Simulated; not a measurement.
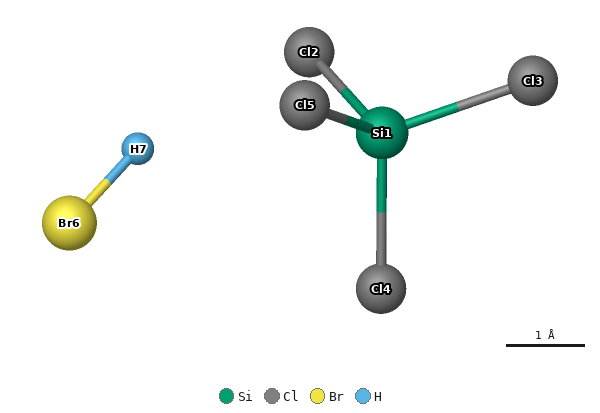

**Figure 1.** The starting structure (ball-and-stick view, seen at a tilt; atoms are numbered from 1 in the order of the input).

## Run report: SiHBrCl$_{4}$, nudged elastic band

System: SiHBrCl$_{4}$.
Method: RKS PBE-D4/def2-SVP.

One setting was made poor on purpose. It belongs to a series of runs on one base structure; here: band between the two ends. Figures and captions count atoms from 1; the log counts them from 0 in places.

**Input file**
```yaml
crystal:
  periodic: [false, false, false]
  atoms:
    - { symbol: Si, position_ang: [0.353778, 0.0, -0.098881] }
    - { symbol: Cl, position_ang: [0.363389, 0.0, 1.969685] }
    - { symbol: Cl, position_ang: [2.295555, 0.0, -0.753982] }
    - { symbol: Cl, position_ang: [-0.604646, 1.680341, -0.762893] }
    - { symbol: Cl, position_ang: [-0.604646, -1.680341, -0.762893] }
    - { symbol: Br, position_ang: [-3.514313, 0.0, 1.55894] }
    - { symbol: H, position_ang: [-2.179518, 0.0, 2.099323] }
basis:
  gaussian: { orbitals: def2-SVP }
hamiltonian:
  xc: pbe
  dispersion: d4
neb:
  order_check: false
  images: 5
  f_tol: 0.05
  max_iterations: 60
  spring: 50.0
  final_atoms:
    - { symbol: Si, position_ang: [-0.61538375, 0.0, -0.71343063] }
    - { symbol: Cl, position_ang: [0.08301232, 0.0, 3.8540829] }
    - { symbol: Cl, position_ang: [1.15734344, 0.0, 0.31268596] }
    - { symbol: Cl, position_ang: [-0.74430339, 1.67627, -1.88721058] }
    - { symbol: Cl, position_ang: [-0.74430339, -1.67627, -1.88721058] }
    - { symbol: Br, position_ang: [-2.30483918, 0.0, 0.73994483] }
    - { symbol: H, position_ang: [-0.72192705, 0.0, 2.8304371] }
  initial_path:
    images:
      - { positions_ang: [[0.353778, 0.0, -0.098881], [0.363389, 0.0, 1.969685], [2.295555, 0.0, -0.753982], [-0.604646, 1.680341, -0.762893], [-0.604646, -1.680341, -0.762893], [-3.514313, 0.0, 1.55894], [-2.179518, 0.0, 2.099323]] }
      - { positions_ang: [[0.23858132, 0.0, -0.06259297], [0.23024914, 0.0, 2.14298628], [2.20674184, 0.0, -0.72378491], [-0.73049923, 1.699594, -0.74762576], [-0.73049923, -1.699594, -0.74762576], [-3.17050615, 0.0, 1.30219026], [-1.93446869, 0.0, 2.08575185]] }
      - { positions_ang: [[0.12338464, 0.0, -0.02630495], [0.09710929, 0.0, 2.31628756], [2.11792868, 0.0, -0.69358781], [-0.85635247, 1.718847, -0.73235851], [-0.85635247, -1.718847, -0.73235851], [-2.82669929, 0.0, 1.04544052], [-1.68941938, 0.0, 2.07218071]] }
      - { positions_ang: [[0.00818796, 0.0, 0.00998308], [-0.03603057, 0.0, 2.48958884], [2.02911552, 0.0, -0.66339072], [-0.9822057, 1.7381, -0.71709127], [-0.9822057, -1.7381, -0.71709127], [-2.48289244, 0.0, 0.78869078], [-1.44437006, 0.0, 2.05860956]] }
      - { positions_ang: [[-0.19966928, 0.0, -0.23115482], [0.00365039, 0.0, 2.94442019], [1.73852482, 0.0, -0.33803183], [-0.90290493, 1.71749, -1.10713104], [-0.90290493, -1.71749, -1.10713104], [-2.42354135, 0.0, 0.77244213], [-1.20355573, 0.0, 2.31588541]] }
      - { positions_ang: [[-0.40752652, 0.0, -0.47229272], [0.04333136, 0.0, 3.39925154], [1.44793413, 0.0, -0.01267294], [-0.82360416, 1.69688, -1.49717081], [-0.82360416, -1.69688, -1.49717081], [-2.36419027, 0.0, 0.75619348], [-0.96274139, 0.0, 2.57316125]] }
      - { positions_ang: [[-0.61538375, 0.0, -0.71343063], [0.08301232, 0.0, 3.8540829], [1.15734344, 0.0, 0.31268596], [-0.74430339, 1.67627, -1.88721058], [-0.74430339, -1.67627, -1.88721058], [-2.30483918, 0.0, 0.73994483], [-0.72192705, 0.0, 2.8304371]] }
```

Launch command:
```bash
dft run input.yaml --threads 4 --pin off --max-ram 5120MiB --backend cpu --events-out ev --progress --plain --runs-dir out
```

**Output**
```
Engine: dft, x86_64-unknown-linux-gnu
Functional definition: PBE
  parameter kappa = 0.804
  parameter beta = 0.06672455060314922
  exchange = pbe_x(kappa = kappa, mu = beta*pi^2/3)
  correlation = pbe_c(beta = beta)
1379 factors; their error is unknown
mean field evaluation 1: about -127973.9686 eV, gradient 1.8e1 eV
mean field evaluation 2: about -127973.4985 eV, gradient 2.2e1 eV
mean field evaluation 4: about -127974.6959 eV, gradient 7.4e-1 eV
mean field evaluation 8: about -127974.5694 eV, gradient 7.3e-2 eV
mean field evaluation 16: about -127974.5694 eV, gradient 1.7e-5 eV
mean field -127974.56941666 eV, -4702.9786817834 hartree, gradient 1.7e-5 eV, S^2 0.000000; 0 other end points of the search recorded, 0 dependent functions left out
the calculation of the forces begins
reference -127974.56944937 eV, -4702.9786829855 hartree; 59, 59 occupied and 68, 68 virtual orbitals, 1379 factors
1379 factors; their error is unknown
mean field evaluation 32: about -127974.4552 eV, gradient 3.3e-5 eV
mean field -127974.45515421 eV, -4702.9744827160 hartree, gradient 3.3e-5 eV, S^2 0.000000; 0 other end points of the search recorded, 0 dependent functions left out
[... from here on the field's lines of each further geometry are left out, up to the last ...]
NEB iter   1: max|band force component| = 8.964e0 eV/Å  barrier→ = 3.4167 eV  barrier← = 3.2895 eV  Δτ_max = 0.2000 Å  (250 SCF iters)
NEB iter   2: max|band force component| = 6.526e0 eV/Å  barrier→ = 2.9604 eV  barrier← = 2.8331 eV  Δτ_max = 0.2000 Å  (150 SCF iters)
NEB iter   3: max|band force component| = 4.015e0 eV/Å  barrier→ = 2.7294 eV  barrier← = 2.6021 eV  Δτ_max = 0.2000 Å  (147 SCF iters)
NEB iter   4: max|band force component| = 1.834e0 eV/Å  barrier→ = 1.5749 eV  barrier← = 1.4477 eV  Δτ_max = 0.0997 Å  (150 SCF iters)
NEB iter   5: max|band force component| = 7.041e-1 eV/Å  barrier→ = 1.4309 eV  barrier← = 1.3036 eV  Δτ_max = 0.0567 Å  (137 SCF iters)
NEB iter   6: max|band force component| = 3.881e-1 eV/Å  barrier→ = 1.3951 eV  barrier← = 1.2679 eV  CI = image 3  Δτ_max = 0.1598 Å  (129 SCF iters)
NEB iter   7: max|band force component| = 5.173e-1 eV/Å  barrier→ = 1.4533 eV  barrier← = 1.3261 eV  CI = image 3  Δτ_max = 0.0736 Å  (140 SCF iters)
NEB iter   8: max|band force component| = 2.712e-1 eV/Å  barrier→ = 1.4485 eV  barrier← = 1.3213 eV  CI = image 3  Δτ_max = 0.0211 Å  (135 SCF iters)
NEB iter   9: max|band force component| = 1.109e-1 eV/Å  barrier→ = 1.4475 eV  barrier← = 1.3203 eV  CI = image 3  Δτ_max = 0.0098 Å  (128 SCF iters)
the calculation of the forces begins
reference -127974.24450716 eV, -4702.9667415796 hartree; 59, 59 occupied and 68, 68 virtual orbitals, 1379 factors
1379 factors; their error is unknown
mean field -127973.08732985 eV, -4702.9242160978 hartree, gradient 8.6e-5 eV, S^2 0.000000; 1 other end points of the search recorded, 0 dependent functions left out
the calculation of the forces begins
reference -127973.08736033 eV, -4702.9242172182 hartree; 59, 59 occupied and 68, 68 virtual orbitals, 1379 factors
NEB iter  10: max|band force component| = 3.447e-2 eV/Å  barrier→ = 1.4464 eV  barrier← = 1.3191 eV  CI = image 3  Δτ_max = 0.0000 Å  (270 SCF iters)
```

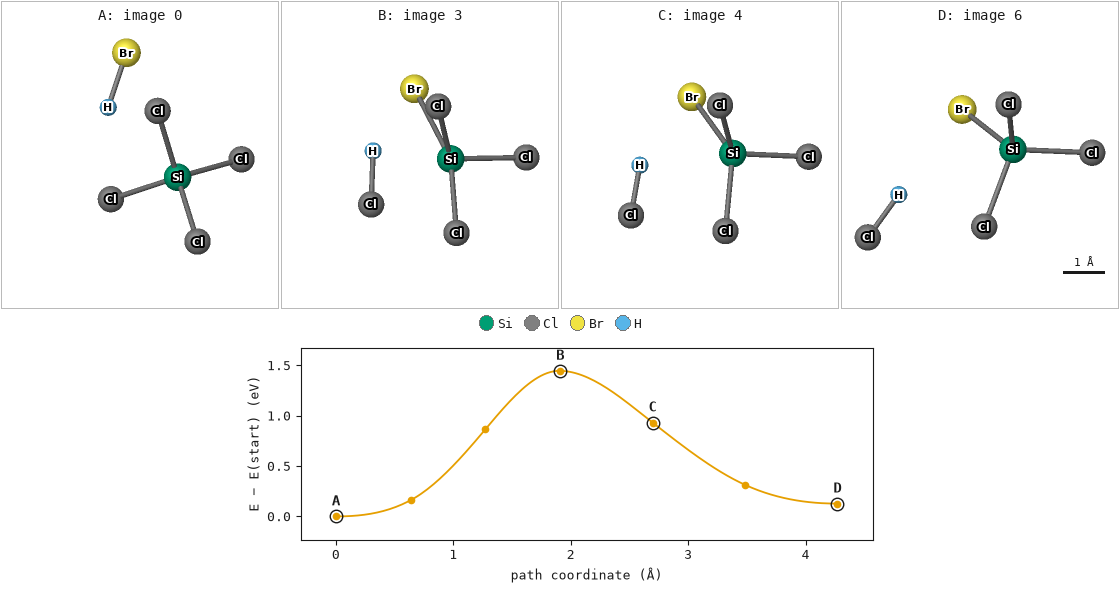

**Figure 2.** Images of the last band (counted from 0; ball-and-stick, seen at a tilt) above the energy along the path; the line is a cubic interpolation that uses the forces. The highest image is number 3, 1.446 eV above the start and 1.319 eV above the end (the climbing image); the end lies 0.127 eV above the start. The path is 4.27 Å long. The band converged in 10 iterations.

```
Total energy: -127973.48577145 eV, -4702.9388585565 hartree
Atom 0 at    -0.337409    -0.000000    -0.086058 Å, force    -0.011826     0.000000     0.023720 eV/Å
Atom 1 at     0.151779     0.000000     2.382135 Å, force    -0.035055    -0.000000     0.003299 eV/Å
Atom 2 at     1.749214     0.000000    -0.263151 Å, force     0.015436     0.000000    -0.008214 eV/Å
Atom 3 at    -0.774916     1.767937    -1.066769 Å, force    -0.005235     0.016011    -0.005626 eV/Å
Atom 4 at    -0.774916    -1.767937    -1.066769 Å, force    -0.005235    -0.016011    -0.005626 eV/Å
Atom 5 at    -2.607513     0.000000     1.032967 Å, force    -0.002151     0.000000    -0.021251 eV/Å
Atom 6 at    -1.296640    -0.000000     2.316943 Å, force     0.044068     0.000000     0.013699 eV/Å
Dipole moment:    -0.085792     0.000000     0.266088 e Å
this run last wrote the band of iteration 10 to [file]
```

**The last band as extended XYZ (Å, eV, eV/Å)**
```
7
Properties=species:S:1:pos:R:3:forces:R:3 image=0 energy=-127974.93213
Si    0.3538    0.0000   -0.0989    0.0107   0.0000  -0.0032
Cl    0.3634    0.0000    1.9697    0.0074   0.0000  -0.0004
Cl    2.2956    0.0000   -0.7540   -0.0047   0.0000   0.0077
Cl   -0.6046    1.6803   -0.7629   -0.0063   0.0009   0.0009
Cl   -0.6046   -1.6803   -0.7629   -0.0063  -0.0009   0.0009
Br   -3.5143    0.0000    1.5589   -0.0016   0.0000   0.0017
H    -2.1795    0.0000    2.0993    0.0007   0.0000  -0.0076
7
Properties=species:S:1:pos:R:3:forces:R:3 image=1 energy=-127974.77104
Si    0.1674    0.0000   -0.0546    0.2519   0.0000  -0.0382
Cl    0.2626    0.0000    2.0350    0.0581   0.0000  -0.1296
Cl    2.1460    0.0000   -0.5686    0.2055   0.0000  -0.2044
Cl   -0.7155    1.6827   -0.8154    0.0353  -0.0347   0.1352
Cl   -0.7155   -1.6827   -0.8154    0.0353   0.0347   0.1352
Br   -3.1323    0.0000    1.3478   -0.3235   0.0000   0.1596
H    -1.9031    0.0000    2.1205   -0.2625   0.0000  -0.0578
7
Properties=species:S:1:pos:R:3:forces:R:3 image=2 energy=-127974.06668
Si   -0.0857    0.0000   -0.0218    0.5648   0.0000   0.1598
Cl    0.2128    0.0000    2.1608    0.1906   0.0000  -0.5213
Cl    1.9380    0.0000   -0.3791    0.4174   0.0000  -0.3302
Cl   -0.7571    1.7168   -0.9488   -0.0005  -0.1156   0.2715
Cl   -0.7571   -1.7168   -0.9488   -0.0005   0.1156   0.2715
Br   -2.8012    0.0000    1.2073   -0.4272   0.0000   0.4104
H    -1.6402    0.0000    2.1796   -0.7445   0.0000  -0.2615
7
Properties=species:S:1:pos:R:3:forces:R:3 image=3 energy=-127973.48574
Si   -0.3374    0.0000   -0.0861   -0.0118   0.0000   0.0237
Cl    0.1518    0.0000    2.3821   -0.0351   0.0000   0.0033
Cl    1.7492    0.0000   -0.2632    0.0154   0.0000  -0.0082
Cl   -0.7749    1.7679   -1.0668   -0.0052   0.0160  -0.0056
Cl   -0.7749   -1.7679   -1.0668   -0.0052  -0.0160  -0.0056
Br   -2.6075    0.0000    1.0330   -0.0022   0.0000  -0.0213
H    -1.2966    0.0000    2.3169    0.0441   0.0000   0.0137
7
Properties=species:S:1:pos:R:3:forces:R:3 image=4 energy=-127973.99946
Si   -0.4832    0.0000   -0.3301   -0.1847   0.0000  -0.3156
Cl    0.1548    0.0000    2.8478    0.0327   0.0000   0.5332
Cl    1.5660    0.0000   -0.0404   -0.2044   0.0000   0.2172
Cl   -0.7683    1.7796   -1.3190   -0.0286   0.0203  -0.2961
Cl   -0.7683   -1.7796   -1.3190   -0.0286  -0.0203  -0.2961
Br   -2.4608    0.0000    0.8775    0.1622   0.0000  -0.1236
H    -1.1306    0.0000    2.5325    0.2513   0.0000   0.2810
7
Properties=species:S:1:pos:R:3:forces:R:3 image=5 energy=-127974.61812
Si   -0.5548    0.0000   -0.5416   -0.0619   0.0000  -0.1425
Cl    0.1573    0.0000    3.3182    0.0215   0.0000   0.3134
Cl    1.3498    0.0000    0.2041   -0.1541   0.0000   0.1446
Cl   -0.7631    1.7297   -1.6221   -0.0160  -0.0338  -0.2083
Cl   -0.7631   -1.7297   -1.6221   -0.0160   0.0338  -0.2083
Br   -2.3324    0.0000    0.8361    0.0952   0.0000  -0.0108
H    -0.9839    0.0000    2.6765    0.1314   0.0000   0.1119
7
Properties=species:S:1:pos:R:3:forces:R:3 image=6 energy=-127974.80488
Si   -0.6154    0.0000   -0.7134   -0.0158   0.0000  -0.0032
Cl    0.0830    0.0000    3.8541   -0.0059   0.0000  -0.0075
Cl    1.1573    0.0000    0.3127    0.0076   0.0000   0.0041
Cl   -0.7443    1.6763   -1.8872    0.0012   0.0026   0.0006
Cl   -0.7443   -1.6763   -1.8872    0.0012  -0.0026   0.0006
Br   -2.3048    0.0000    0.7399    0.0050   0.0000  -0.0049
H    -0.7219    0.0000    2.8304    0.0067   0.0000   0.0103
```

**Summary**

```csv
quantity,value
outcome,converged
"highest image above the start",1.446 eV
"highest image above the end",1.319 eV
hardware,"4 threads of Intel Xeon (Granite Rapids), 192 GiB of memory available, shared host"
wall time,43 s (CPU time 2.6 min)
peak memory,0.23 GiB
```

A deliberately poor setting: spring. Whether the highest image is a saddle point, and of what order, was not checked.
